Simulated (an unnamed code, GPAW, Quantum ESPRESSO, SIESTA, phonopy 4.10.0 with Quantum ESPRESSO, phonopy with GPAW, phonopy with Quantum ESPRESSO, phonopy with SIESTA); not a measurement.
# Tl3Pd (Pm-3m): frozen phonons in the unit cell

Is this structure of Tl3Pd (Pm-3m) stable at the zone centre, and do the programs agree?

Main program and level: Quantum ESPRESSO 7.5; DFT PBE, plane waves, GBRV ultrasoft pseudopotentials (first level).

The structure was built from a prototype and need not be the compound's stable phase.

## 1. Set-up

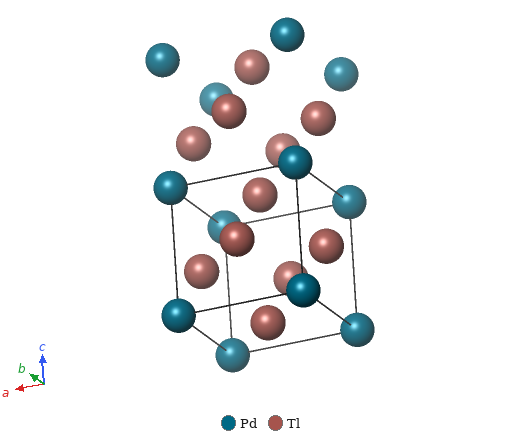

Start, viewed from a free direction; palladium blue, thallium brown. 1×1×2 cells are drawn. Some periodic images of atoms are drawn too.

## 2. A probe with smearing

A cheap run with smearing and empty bands tells whether the crystal has a gap, which sets the smearing width and the k meshes later on.

This step: DFT PBE, scalar-relativistic, plane waves, PAW; PAW set soft_1 (unnamed code).

input.yaml

```yaml
crystal:
  lattice:
    - [4.60767465, 0.0, 0.0]
    - [0.0, 4.60767465, 0.0]
    - [0.0, 0.0, 4.60767465]
  atoms:
    - { symbol: Pd, position: [0.0, 0.0, 0.0] }
    - { symbol: Tl, position: [0.0, 0.5, 0.5] }
    - { symbol: Tl, position: [0.5, 0.0, 0.5] }
    - { symbol: Tl, position: [0.5, 0.5, 0.0] }
kpoints:
  mp_grid: { grid: [4, 4, 4] }
hamiltonian:
  xc: pbe
  pseudopotentials: { kind: paw, paw: { folder: soft_1 } }
scf:
  occupations: { method: gaussian, width: 0.1 }
output:
  forces: true
  stress: true
  eigenvalues: true
```

The run is started by

```
dft run input.yaml --threads 4 --pin off --max-ram 9216MiB --backend cpu --events-out ev --progress --plain --runs-dir out
```

Numbers of over 12 decimals in the logs are rounded to 6 here.

What it wrote:

```text
Engine: dft, aarch64-unknown-linux-gnu
Pseudopotentials: kind: paw
Pseudopotential: Pd, paw, valence charge 18, recommended cutoff 420 eV (normal), soft_1/Pd.paw
Pseudopotential: Tl, paw, valence charge 13, recommended cutoff 420 eV (normal), soft_1/Tl.paw
Functional definition: PBE
  parameter kappa = 0.804
  parameter beta = 0.066725
  exchange = pbe_x(kappa = kappa, mu = beta*pi^2/3)
  correlation = pbe_c(beta = beta)
Crystal: 4 atoms, lattice volume = 97.824 Å³
Basis set: ecut = 420 eV, 1935 PW (Γ), exchange–correlation on 64×64×64 points (8 copies of the dense FFT grid, shifted against one another)
Bands: 35, of which v1, the nominal top of the filled ones, is band 29 counted from 1 (28 counted from 0)
Symmetry: 48 space group operations
Space group: Pm-3m (ITA 221), of the structure as read, at distance tolerance 4.6e-5 Å
k-points: 10 of 64
[...]
Σ components = -41311.521063   (vs F -41311.521063, Δ=0.00e0)
--- Forces (eV/Å), atoms counted from 1 ---
  atom   1  Pd    -0.00000000     0.00000000     0.00000000
  atom   2  Tl     0.00000000     0.00000000     0.00000000
  atom   3  Tl     0.00000000    -0.00000000     0.00000000
  atom   4  Tl     0.00000000     0.00000000     0.00000000
  max |Σ_I F_I| component: 9.56e-29 eV/Å
--- Stress (GPa, compression-positive) ---
        1.647996       0.000000       0.000000
        0.000000       1.647996       0.000000
        0.000000       0.000000       1.647996
  P = ⅓ Tr σ = 1.6480 GPa (16.480 kbar)
--- Band table (eV; the first three rows and the last of 10) ---
  k-point 0: bands = [... 25 lower, 10.9839, 10.9839, 10.9839, 11.3720, 11.3720, 14.4684, 17.3541, 17.3541, ... 2 higher]
  k-point 1: bands = [... 25 lower, 10.5276, 10.8501, 12.0359, 12.0359, 12.9032, 16.3196, 16.3660, 16.3660, ... 2 higher]
  k-point 2: bands = [... 25 lower, 10.5188, 10.5508, 13.4573, 13.7234, 13.7234, 14.3231, 14.3231, 15.5822, ... 2 higher]
  k-point 9: bands = [... 25 lower, 10.0872, 10.6327, 10.6327, 11.1750, 11.1750, 11.1750, 13.1339, 21.8215, ... 2 higher]
[key lines of the parts left out:]
SCF converged after 11 iterations
Free energy (F): -41311.521063 eV
Fermi energy:    12.083865 eV
```

Elapsed: 0.95 s, on 4 threads of Arm Neoverse V1, shared host; peak memory 0.37 GiB; 2.9 s of CPU time.

Numbers from this step:

```
pressure          : 1.648 GPa
volume per atom   : 24.46 Å³
gap on the k-mesh : 0 eV
```

No gap opens on this mesh, so smearing is kept; the start stands at 1.6 GPa.

## 3. Relaxing the cell, Quantum ESPRESSO PBE

A level has its own equilibrium cell, which is sought here; levels that aren't relaxed below take the first one's cell. Plane waves with GBRV ultrasoft potentials: the basis doesn't move with the atoms and converges with the cutoff.

This step: DFT PBE, plane waves, GBRV ultrasoft pseudopotentials (Quantum ESPRESSO 7.5).

relax.py

```python
import os
import numpy as np
from ase.io import read, write
from ase.calculators.espresso import Espresso, EspressoProfile
from ase.constraints import FixSymmetry
from ase.optimize import BFGS
from ase.filters import FrechetCellFilter

def calculator(label):
    return Espresso(profile=EspressoProfile(command='mpirun -n 4 pw.x -nk 4', pseudo_dir=os.path.abspath('pseudo')), directory=label,
                    pseudopotentials={'Pd': 'Pd.upf', 'Tl': 'Tl.upf'}, kpts=(10, 10, 10),
                    input_data=dict(ecutwfc=54.0, ecutrho=324.0, occupations='smearing', smearing='fd', degauss=0.00735, conv_thr=1e-10,
                                    mixing_beta=0.7, electron_maxstep=200, tprnfor=True, tstress=True, disk_io='none'))

atoms = read('POSCAR')
atoms.set_constraint(FixSymmetry(atoms, symprec=1e-3))
atoms.calc = calculator('relax')
opt = BFGS(FrechetCellFilter(atoms), trajectory='relax.traj')
if not opt.run(fmax=0.002, steps=80):
    raise RuntimeError('relaxation not converged')
print('cell', atoms.cell.cellpar().round(4), 'volume per atom', round(atoms.get_volume() / len(atoms), 4))
```

POSCAR

```
Pd Tl
 1.0000000000000000
     4.6076746499999999    0.0000000000000000    0.0000000000000000
     0.0000000000000000    4.6076746499999999    0.0000000000000000
     0.0000000000000000    0.0000000000000000    4.6076746499999999
 Pd  Tl 
   1   3
Direct
  0.0000000000000000  0.0000000000000000  0.0000000000000000
  0.0000000000000000  0.5000000000000000  0.5000000000000000
  0.5000000000000000  0.0000000000000000  0.5000000000000000
  0.5000000000000000  0.5000000000000000  0.0000000000000000
```

The run is started by

```
python relax.py
```

What it wrote:

```text
[clock times left out]
Step          Energy          fmax
BFGS:    0    -8620.231526        0.227172
BFGS:    1    -8620.234112        0.208818
BFGS:    2    -8620.251447        0.012959
BFGS:    3    -8620.251840        0.000835
cell [ 4.657  4.657  4.657 90.    90.    90.   ] volume per atom 25.2502
```

Relaxation path:

| step | energy less that of the first step (eV) | volume (Å³) |
| --- | --- | --- |
| 1 | 0.0000 | 97.82 |
| 2 | -0.0026 | 98.06 |
| 3 | -0.0199 | 100.82 |
| 4 | -0.0203 | 101.00 |

```
conventional cell, symmetrised  before  after  change
                         a (Å)   4.608  4.657  +1.1 %
                         b (Å)   4.608  4.657  +1.1 %
                         c (Å)   4.608  4.657  +1.1 %
              volume (Å³/atom)   24.46  25.25  +3.2 %
```

The relaxed structure:

```
Pd Tl
1.0
     4.65702    0.00000    0.00000
     0.00000    4.65702    0.00000
     0.00000    0.00000    4.65702
Pd Tl
1 3
Direct
  0.00000 0.00000 0.00000
  0.00000 0.50000 0.50000
  0.50000 0.00000 0.50000
  0.50000 0.50000 0.00000
```

Numbers from this step:

* volume per atom: 25.25 Å³

The cutoff is raised for this step, since the stress converges more slowly than the forces and a low one would shrink the cell.

## 4. Forces on displaced atoms, Quantum ESPRESSO PBE (own cell)

At the zone centre all cells move alike, so single atoms of the unit cell are moved, by 0.01 Å along the few directions that symmetry leaves unlike.

forces.py

```python
import os
import numpy as np
from ase.io import read, write
from ase.calculators.espresso import Espresso, EspressoProfile
from glob import glob

def calculator(label):
    return Espresso(profile=EspressoProfile(command='mpirun -n 4 pw.x -nk 4', pseudo_dir=os.path.abspath('pseudo')), directory=label,
                    pseudopotentials={'Pd': 'Pd.upf', 'Tl': 'Tl.upf'}, kpts=(10, 10, 10),
                    input_data=dict(ecutwfc=40.0, ecutrho=240.0, occupations='smearing', smearing='fd', degauss=0.00735, conv_thr=1e-10,
                                    mixing_beta=0.7, electron_maxstep=200, tprnfor=True, tstress=False, disk_io='none'))

forces = []
for name in sorted(glob('POSCAR-*')):
    atoms = read(name, format='vasp')
    atoms.calc = calculator(name.replace('POSCAR', 'disp'))
    forces.append(atoms.get_forces())
    print(name, 'energy', round(atoms.get_potential_energy(), 6), 'eV  largest force', round(float(abs(forces[-1]).max()), 5), 'eV/A', flush=True)
np.save('forces.npy', np.array(forces))
```

POSCAR

```
Pd Tl
 1.0000000000000000
     4.6570210999999997    0.0000000000000000    0.0000000000000000
     0.0000000000000000    4.6570210999999997    0.0000000000000000
     0.0000000000000000    0.0000000000000000    4.6570210999999997
 Pd  Tl 
   1   3
Direct
  0.0000000000000000  0.0000000000000000  0.0000000000000000
  0.0000000000000000  0.5000000000000000  0.5000000000000000
  0.5000000000000000  0.0000000000000000  0.5000000000000000
  0.5000000000000000  0.5000000000000000  0.0000000000000000
```

displace.py

```python
import phonopy
from phonopy.interface.calculator import read_crystal_structure, write_supercells_with_displacements

cell, info = read_crystal_structure('POSCAR', interface_mode='vasp')
ph = phonopy.Phonopy(cell, supercell_matrix=[1, 1, 1], primitive_matrix='P')
ph.generate_displacements(distance=0.01)
write_supercells_with_displacements('vasp', ph.supercell, ph.supercells_with_displacements)
ph.save('phonopy_disp.yaml')
print(len(ph.supercells_with_displacements), 'displaced supercells of', len(ph.supercell), 'atoms')
```

The run is started by

```
python displace.py
python forces.py
```

What it wrote:

```text
POSCAR-001 energy -8620.141588 eV  largest force 0.00237 eV/A
POSCAR-002 energy -8620.141436 eV  largest force 0.02963 eV/A
```

The largest force components lie between 0.0024 and 0.030 eV/Å; forces this small want a tight SCF. The forces are taken at 40 Ry, well under the cutoff of the relaxation, so they carry a larger basis error.

## 5. From forces to phonons, Quantum ESPRESSO PBE (own cell)

Forces over shifts give the constants, symmetry fills in the rest, and the drift of the forces is removed so that the acoustic modes vanish at Γ.

phonons.py

```python
import numpy as np
import phonopy

ph = phonopy.load('phonopy_disp.yaml', produce_fc=False, is_nac=False)
f = np.load('forces.npy')
ph.forces = f - f.mean(axis=1, keepdims=True)
ph.produce_force_constants()
ph.symmetrize_force_constants()
ph.run_qpoints([[0, 0, 0]])
print('THz', np.round(ph.qpoints.frequencies[0], 3))
ph.set_irreps([0, 0, 0], degeneracy_tolerance=0.05)
ph.show_irreps()
```

The run is started by

```
python phonons.py
```

What it wrote:

```text
THz [-0.807 -0.807 -0.807 -0.     0.     0.     0.907  0.907  0.907  2.776
  2.776  2.776]

-------------------------------
  Irreducible representations
-------------------------------
q-point: [0. 0. 0.]
Point group: m-3m
Point group at q-point: m-3m

Original rotation matrices:

     1         2         3         4         5         6
 --------  --------  --------  --------  --------  --------
  1  0  0  -1  0  0   0 -1  0   0  1  0  -1  0  0   1  0  0
  0  1  0   0 -1  0   1  0  0  -1  0  0   0 -1  0   0  1  0
  0  0  1   0  0 -1   0  0  1   0  0 -1   0  0  1   0  0 -1

     7         8         9        10        11        12
 --------  --------  --------  --------  --------  --------
  0  1  0   0 -1  0   1  0  0  -1  0  0   0 -1  0   0  1  0
 -1  0  0   1  0  0   0 -1  0   0  1  0  -1  0  0   1  0  0
  0  0  1   0  0 -1   0  0 -1   0  0  1   0  0 -1   0  0  1

    13        14        15        16        17        18
 --------  --------  --------  --------  --------  --------
 -1  0  0   1  0  0   0  1  0   0 -1  0   0  0  1   0  0 -1
  0  1  0   0 -1  0   1  0  0  -1  0  0   1  0  0  -1  0  0
  0  0 -1   0  0  1   0  0 -1   0  0  1   0  1  0   0 -1  0

    19        20        21        22        23        24
 --------  --------  --------  --------  --------  --------
  0  0  1   0  0 -1   0  0  1   0  0 -1   0  0  1   0  0 -1
  0 -1  0   0  1  0  -1  0  0   1  0  0   0  1  0   0 -1  0
  1  0  0  -1  0  0   0 -1  0   0  1  0  -1  0  0   1  0  0

    25        26        27        28        29        30
 --------  --------  --------  --------  --------  --------
  0  0 -1   0  0  1   0  0 -1   0  0  1   0  0 -1   0  0  1
  1  0  0  -1  0  0   0 -1  0   0  1  0  -1  0  0   1  0  0
  0 -1  0   0  1  0  -1  0  0   1  0  0   0  1  0   0 -1  0

    31        32        33        34        35        36
 --------  --------  --------  --------  --------  --------
  0  0 -1   0  0  1   0  1  0   0 -1  0   1  0  0  -1  0  0
[...]
37        38        39        40        41        42
 --------  --------  --------  --------  --------  --------
[...]
43        44        45        46        47        48
 --------  --------  --------  --------  --------  --------
[...]
Transformation matrix:

 1.000  0.000  0.000
 0.000  1.000  0.000
 0.000  0.000  1.000

Rotation matrices after transformation matrix:

     E         i        C4        S4       C4^2       sgh
 --------  --------  --------  --------  --------  --------
[...]
C4        S4       C4^2       sgh       C2        sgd
 --------  --------  --------  --------  --------  --------
[...]
C4^2       sgh       C2        sgd       C3        S6
 --------  --------  --------  --------  --------  --------
[...]
C2        sgd       C3        S6        C4        S4
 --------  --------  --------  --------  --------  --------
[...]
C3        S6        C2        sgd       C3        S6
 --------  --------  --------  --------  --------  --------
[...]
C4        S4        C3        S6        C4        S4
 --------  --------  --------  --------  --------  --------
[...]
0  1  0   0 -1  0   0  0  1   0  0 -1   0  0  1   0  0 -1
  1  0  0  -1  0  0   1  0  0  -1  0  0   0 -1  0   0  1  0

    C3        S6        C2        sgd       C3        S6
 --------  --------  --------  --------  --------  --------
  0 -1  0   0  1  0  -1  0  0   1  0  0   0 -1  0   0  1  0
  0  0  1   0  0 -1   0  0  1   0  0 -1   0  0 -1   0  0  1
 -1  0  0   1  0  0   0  1  0   0 -1  0   1  0  0  -1  0  0

    C2        sgd       C3        S6        C4        S4
 --------  --------  --------  --------  --------  --------
 -1  0  0   1  0  0   0  1  0   0 -1  0   1  0  0  -1  0  0
  0  0 -1   0  0  1   0  0 -1   0  0  1   0  0 -1   0  0  1
  0 -1  0   0  1  0  -1  0  0   1  0  0   0  1  0   0 -1  0

Character table:

  1 (  -0.807): T1u
    ( 3,   0.0) ( 3, 180.0) ( 1,   0.0) ( 1, 180.0) ( 1, 180.0) ( 1,   0.0)
    ( 1,   0.0) ( 1, 180.0) ( 1, 180.0) ( 1,   0.0) ( 1, 180.0) ( 1,   0.0)
    ( 1, 180.0) ( 1,   0.0) ( 1, 180.0) ( 1,   0.0) ( 0,   0.0) ( 0,   0.0)
    ( 1, 180.0) ( 1,   0.0) ( 0,   0.0) ( 0,   0.0) ( 1,   0.0) ( 1, 180.0)
    ( 0,   0.0) ( 0,   0.0) ( 1, 180.0) ( 1,   0.0) ( 0,   0.0) ( 0,   0.0)
    ( 1,   0.0) ( 1, 180.0) ( 0,   0.0) ( 0,   0.0) ( 1,   0.0) ( 1, 180.0)
    ( 0,   0.0) ( 0,   0.0) ( 1, 180.0) ( 1,   0.0) ( 0,   0.0) ( 0,   0.0)
    ( 1, 180.0) ( 1,   0.0) ( 0,   0.0) ( 0,   0.0) ( 1,   0.0) ( 1, 180.0)

  4 (  -0.000): T1u
    ( 3,   0.0) ( 3, 180.0) ( 1,   0.0) ( 1, 180.0) ( 1, 180.0) ( 1,   0.0)
    ( 1,   0.0) ( 1, 180.0) ( 1, 180.0) ( 1,   0.0) ( 1, 180.0) ( 1,   0.0)
    ( 1, 180.0) ( 1,   0.0) ( 1, 180.0) ( 1,   0.0) ( 0,   0.0) ( 0,   0.0)
    ( 1, 180.0) ( 1,   0.0) ( 0,   0.0) ( 0,   0.0) ( 1,   0.0) ( 1, 180.0)
    ( 0,   0.0) ( 0,   0.0) ( 1, 180.0) ( 1,   0.0) ( 0,   0.0) ( 0,   0.0)
    ( 1,   0.0) ( 1, 180.0) ( 0,   0.0) ( 0,   0.0) ( 1,   0.0) ( 1, 180.0)
    ( 0,   0.0) ( 0,   0.0) ( 1, 180.0) ( 1,   0.0) ( 0,   0.0) ( 0,   0.0)
    ( 1, 180.0) ( 1,   0.0) ( 0,   0.0) ( 0,   0.0) ( 1,   0.0) ( 1, 180.0)

  7 (   0.907): T2u
[...]
10 (   2.776): T1u
    ( 3,   0.0) ( 3, 180.0) ( 1,   0.0) ( 1, 180.0) ( 1, 180.0) ( 1,   0.0)
    ( 1,   0.0) ( 1, 180.0) ( 1, 180.0) ( 1,   0.0) ( 1, 180.0) ( 1,   0.0)
    ( 1, 180.0) ( 1,   0.0) ( 1, 180.0) ( 1,   0.0) ( 0,   0.0) ( 0,   0.0)
    ( 1, 180.0) ( 1,   0.0) ( 0,   0.0) ( 0,   0.0) ( 1,   0.0) ( 1, 180.0)
    ( 0,   0.0) ( 0,   0.0) ( 1, 180.0) ( 1,   0.0) ( 0,   0.0) ( 0,   0.0)
    ( 1,   0.0) ( 1, 180.0) ( 0,   0.0) ( 0,   0.0) ( 1,   0.0) ( 1, 180.0)
    ( 0,   0.0) ( 0,   0.0) ( 1, 180.0) ( 1,   0.0) ( 0,   0.0) ( 0,   0.0)
    ( 1, 180.0) ( 1,   0.0) ( 0,   0.0) ( 0,   0.0) ( 1,   0.0) ( 1, 180.0)
```

Worked out from the results:

```
highest optical zone-centre mode (no LO-TO term) : 92.58 cm⁻¹
lowest optical zone-centre mode                  : -26.93 cm⁻¹
```

No LO-TO term; unit eigenvectors of the mass-weighted matrix. Modes at Γ, with each element's share of the kinetic energy (negative means imaginary):

```csv
mode,frequency (cm⁻¹),symmetry,Pd %,Tl %
1,-26.9,T1u,85,15
2,-26.9,T1u,85,15
3,-26.9,T1u,85,15
4,0.0,T1u,15,85
5,0.0,T1u,15,85
6,0.0,T1u,15,85
7,30.3,T2u,0,100
8,30.3,T2u,0,100
9,30.3,T2u,0,100
10,92.6,T1u,0,100
11,92.6,T1u,0,100
12,92.6,T1u,0,100
```

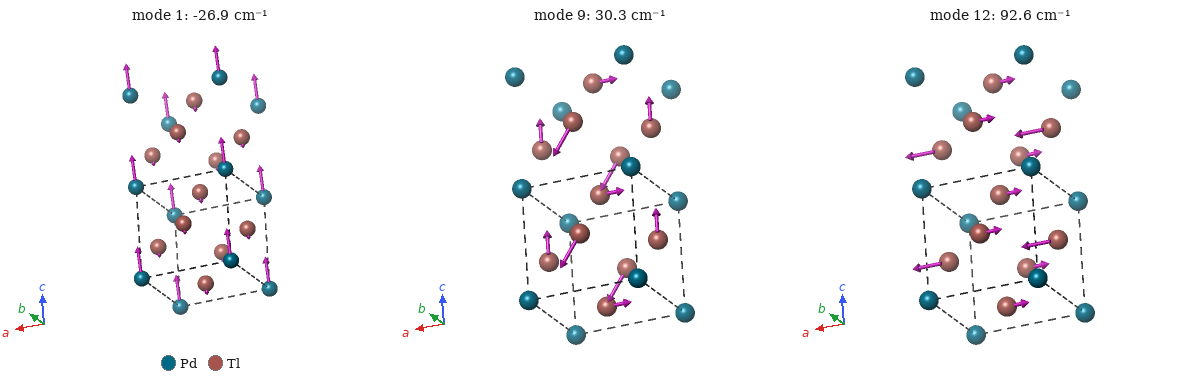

Displacement patterns of modes 1, 9 and 12 at Γ; arrows are exaggerated. 1×1×2 cells are drawn. Some periodic images of atoms are drawn too.

The lowest optical mode at Γ is imaginary, 27i cm⁻¹.

## 6. Relaxing the cell, GPAW PBE

A level has its own equilibrium cell, which is sought here; levels that aren't relaxed below take the first one's cell. Plane waves don't move with the atoms and converge with the cutoff; the PAW setups add fixed atomic parts.

This step: DFT PBE, scalar-relativistic, plane waves, GPAW PAW setups (GPAW 26.7.0).

relax.py

```python
import os
import numpy as np
from ase.io import read, write
from gpaw import GPAW, PW, FermiDirac
from ase.constraints import FixSymmetry
from ase.optimize import BFGS
from ase.filters import FrechetCellFilter

def calculator(label):
    return GPAW(mode=PW(650), xc='PBE', kpts={'size': (10, 10, 10), 'gamma': True}, occupations=FermiDirac(0.1),
                convergence={'forces': 1e-4, 'density': 1e-7}, maxiter=200, txt=label + '.txt')

atoms = read('POSCAR')
atoms.set_constraint(FixSymmetry(atoms, symprec=1e-3))
atoms.calc = calculator('relax')
opt = BFGS(FrechetCellFilter(atoms), trajectory='relax.traj')
if not opt.run(fmax=0.002, steps=80):
    raise RuntimeError('relaxation not converged')
print('cell', atoms.cell.cellpar().round(4), 'volume per atom', round(atoms.get_volume() / len(atoms), 4))
```

POSCAR is that of step 4.

The run is started by

```
mpirun -n 4 gpaw python relax.py
```

What it wrote:

```text
[clock times left out]
Step          Energy          fmax
BFGS:    0      -11.095434        0.007450
BFGS:    1      -11.095437        0.006925
BFGS:    2      -11.095449        0.000018
cell [ 4.6553  4.6553  4.6553 90.     90.     90.    ] volume per atom 25.2216
cell [ 4.6553  4.6553  4.6553 90.     90.     90.    ] volume per atom 25.2216
cell [ 4.6553  4.6553  4.6553 90.     90.     90.    ] volume per atom 25.2216
cell [ 4.6553  4.6553  4.6553 90.     90.     90.    ] volume per atom 25.2216
```

Little changed from the start: no atom moved by 0.005 Å and no cell edge by 0.1 %.

Worked out from the results:

* volume per atom: 25.22 Å³

Its volume is 0.1 % below that of the first level. The cutoff is raised for this step, since the stress converges more slowly than the forces and a low one would shrink the cell.

## 7. Displaced cells, GPAW PBE (own cell)

forces.py

```python
import os
import numpy as np
from ase.io import read, write
from gpaw import GPAW, PW, FermiDirac
from glob import glob
from ase.parallel import parprint, world

def calculator(label):
    return GPAW(mode=PW(500), xc='PBE', kpts={'size': (10, 10, 10), 'gamma': True}, occupations=FermiDirac(0.1),
                convergence={'forces': 1e-4, 'density': 1e-7}, maxiter=200, txt=label + '.txt')

forces = []
for name in sorted(glob('POSCAR-*')):
    atoms = read(name, format='vasp')
    atoms.calc = calculator(name.replace('POSCAR', 'disp'))
    forces.append(atoms.get_forces())
    parprint(name, 'energy', round(atoms.get_potential_energy(), 6), 'eV  largest force', round(float(abs(forces[-1]).max()), 5), 'eV/A', flush=True)
if world.rank == 0:
    np.save('forces.npy', np.array(forces))
```

POSCAR

```
Pd Tl
 1.0000000000000000
     4.6552622000000010    0.0000000000000000    0.0000000000000000
     0.0000000000000000    4.6552622000000010    0.0000000000000000
     0.0000000000000000    0.0000000000000000    4.6552622000000010
 Pd  Tl 
   1   3
Direct
  0.0000000000000000  0.0000000000000000  0.0000000000000000
  0.0000000000000000  0.5000000000000000  0.5000000000000000
  0.5000000000000000  0.0000000000000000  0.5000000000000000
  0.5000000000000000  0.5000000000000000  0.0000000000000000
```

displace.py is that of step 4.

The run is started by

```
python displace.py
mpirun -n 4 gpaw python forces.py
```

What it wrote:

```text
POSCAR-001 energy -11.040884 eV  largest force 0.0031 eV/A
POSCAR-002 energy -11.040732 eV  largest force 0.02886 eV/A
```

Worked out from the results:

```yaml
net_force_left_over_by_displaced_cell: 5.00e-5, 1.00e-5 eV/Å
```

The largest force components lie between 0.0031 and 0.029 eV/Å; forces this small want a tight SCF.

(Continued in part 2 of 2.)

[Host names and launcher messages were left out of these logs when they were recorded.]

[Logs are printed without paths, hosts, clocks, repeated set-up lines and the standing remarks that a program may print on its own settings, such as how far it seeks lower states.]

[Hosts, paths, dates, database ids (printed as entryN), source tags and the programs' standing remarks are cut or masked in the printed files.]
